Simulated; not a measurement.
# Run report: Tl, atomic calculation

- system: the neutral thallium atom in the configuration [Xe] 4f14 5d10 6s2 6p1 (high spin).
- method: scalar-relativistic Kohn-Sham, PBEsol, spin-polarised, spherical densities, point nucleus (the in-house radial solver)

## The input
```
Z 81
configuration [Hg] 6p1
relativity scalar-relativistic
functional pbe_sol,pbe_sol
spin polarised
nucleus point
c 137.035999084
```

Energies in input and log are in hartree, lengths in bohr.

## Output
```
1s      1   1.0000       -3146.07393359
2s      1   1.0000        -560.15798500
2p      1   3.0000        -481.75409508
3s      1   1.0000        -133.69649838
3p      1   3.0000        -111.13746005
3d      1   5.0000         -87.78038081
4s      1   1.0000         -29.82509562
4p      1   3.0000         -22.43159934
4d      1   5.0000         -13.77350286
4f      1   7.0000          -4.19033185
5s      1   1.0000          -4.81381350
5p      1   3.0000          -2.79429094
5d      1   5.0000          -0.56844865
6s      1   1.0000          -0.35988220
6p      1   1.0000          -0.09660451
1s      2   1.0000       -3146.07369065
2s      2   1.0000        -560.15797910
2p      2   3.0000        -481.75399224
3s      2   1.0000        -133.69639490
3p      2   3.0000        -111.13733930
3d      2   5.0000         -87.78029921
4s      2   1.0000         -29.82493962
4p      2   3.0000         -22.43142080
4d      2   5.0000         -13.77329980
4f      2   7.0000          -4.19009808
5s      2   1.0000          -4.81352301
5p      2   3.0000          -2.79403477
5d      2   5.0000          -0.56525289
6s      2   1.0000          -0.34113938
6p      2   0.0000          -0.07113765
Etot -20240.4756715194
Ekin 22803.875908366994
Encl -50491.822193886095
Eh 7820.324144997287
Exc -372.8535309975864
err 6.028683337358225e-09
it 15
```

## Orbitals

```csv
orbital,occupation,energy (eV),⟨r⟩ (bohr),outer maximum (bohr)
1s up,1,−85609.0,0.01631,0.0100
1s down,1,−85609.0,0.01631,0.0100
2s up,1,−15242.7,0.06875,0.0581
2s down,1,−15242.7,0.06875,0.0581
2p up,3,−13109.2,0.06236,0.0483
2p down,3,−13109.2,0.06236,0.0483
3s up,1,−3638.1,0.1776,0.164
3s down,1,−3638.1,0.1776,0.164
3p up,3,−3024.2,0.1793,0.164
3p down,3,−3024.2,0.1793,0.164
3d up,5,−2388.6,0.1625,0.133
3d down,5,−2388.6,0.1625,0.133
4s up,1,−811.582,0.3917,0.369
4s down,1,−811.578,0.3917,0.369
4p up,3,−610.395,0.4177,0.389
4p down,3,−610.390,0.4177,0.389
4d up,5,−374.796,0.4399,0.396
4d down,5,−374.791,0.4399,0.396
5s up,1,−130.991,0.8766,0.807
5s down,1,−130.983,0.8766,0.807
4f up,7,−114.025,0.4677,0.358
4f down,7,−114.018,0.4677,0.358
5p up,3,−76.037,1.007,0.904
5p down,3,−76.030,1.007,0.904
5d up,5,−15.468,1.395,1.12
5d down,5,−15.381,1.387,1.12
6s up,1,−9.793,2.486,2.08
6s down,1,−9.283,2.458,2.06
6p up,1,−2.629,3.764,2.92
6p down,0,−1.936,3.766,2.88
```

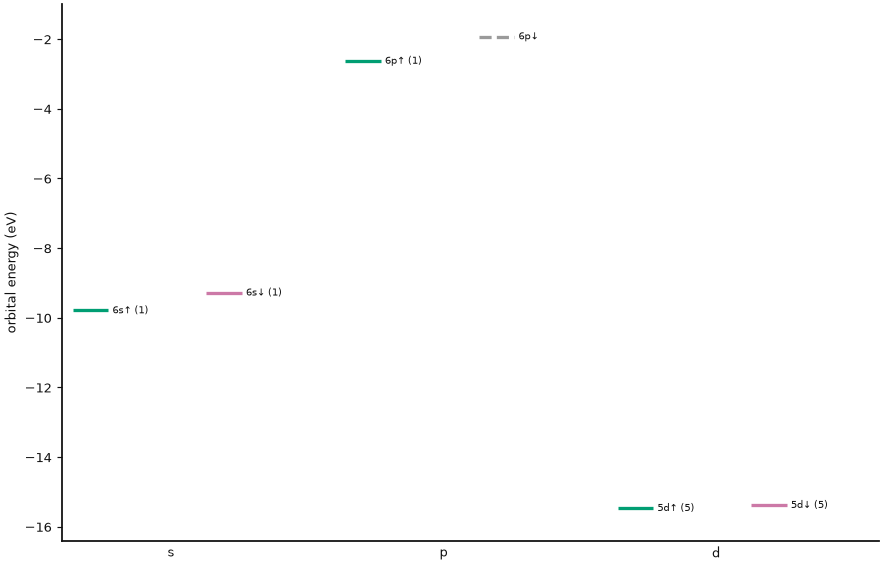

*The outer levels are drawn by angular momentum (occupations in brackets, up spins at the left of each column and down spins at the right, empty levels dashed).*

The highest occupied level is 6p up at −2.63 eV. From the top down the occupied levels run 6p up (−2.63 eV), 6s down (−9.28 eV), 6s up (−9.79 eV), 5d down (−15.4 eV), 5d up (−15.5 eV). The lowest empty level drawn is 6p down at −1.94 eV. The largest exchange splitting (down less up) among the shells drawn in both spins is that of 6p, 0.693 eV.

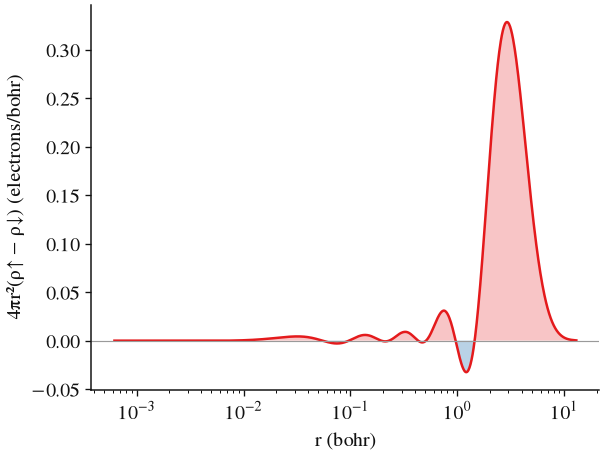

*The radial spin density.*

The curve integrates to 1 unpaired electron, held by 6p (+1). Its largest value, 0.328 electrons/bohr, lies near r = 2.9 bohr. Regions of the opposite sign hold 0.010 electrons in all, from the polarisation of filled shells.

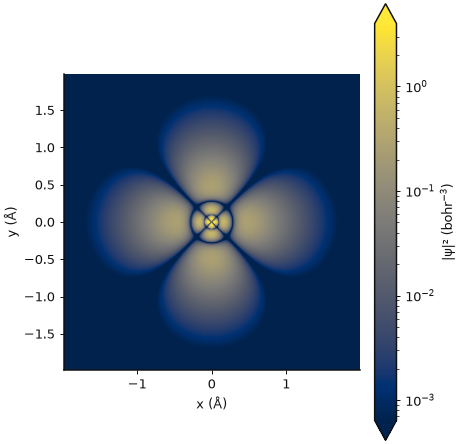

*The 5d(x²−y²) orbital of up spin. The radial function comes from the spherical calculation and is multiplied by a real spherical harmonic; the overall sign is chosen so that the largest lobe of P(r) is positive; at the scalar-relativistic level it is the large component. In the xy plane through the nucleus, the colour gives |ψ|² on a logarithmic scale. (1 bohr = 0.529 Å.)*

It has two nodal planes at 45° to x and y and 2 radial nodes, at r = 0.186 and 0.535 bohr. The outermost maximum of P² lies at 1.12 bohr, ⟨r⟩ = 1.40 bohr, 90 % of the charge lies within 2.15 bohr, and the eigenvalue is −15.5 eV, with 5 electrons in the shell for this spin.

## Summary

| quantity | value |
| --- | --- |
| outcome | converged |
| total energy | −20240.4757 hartree |
| kinetic energy | 22803.8759 hartree |
| electron–nucleus energy | −50491.8222 hartree |
| Hartree energy | 7820.3241 hartree |
| exchange–correlation energy | −372.853531 hartree |
| radius at density 0.001 e/bohr³ | 4.58 bohr |
| SCF iterations | 15 |
| hardware | 1 CPU thread, shared host |

Cost: the run behind this needed 0.39 s on one thread (processor not recorded).
